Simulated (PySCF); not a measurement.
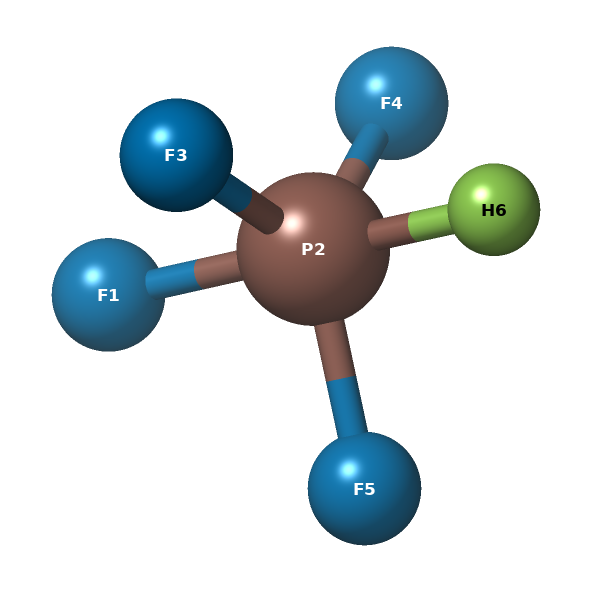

The atoms are numbered. Computed geometry: PBE0-D3(BJ)/def2-SVP optimisation. No frequency run is at hand to confirm it as a minimum.

Give these bond angles: F1–P2–F3, F1–P2–H6, F3–P2–F4, F3–P2–H6.

```json
{"angle": "F1–P2–F3", "degrees": "89.6"}
{"angle": "F1–P2–H6", "degrees": "179.6"}
{"angle": "F3–P2–F4", "degrees": "119.5"}
{"angle": "F3–P2–H6", "degrees": "90.8"}
```

Timing: the PBE0-D3(BJ)/def2-SVP geometry optimisation behind this (6 atoms in its input) took 33 s on one thread of Intel Xeon Platinum 8259CL, with a peak memory of 0.34 GiB. The host was shared, so the time is rough.
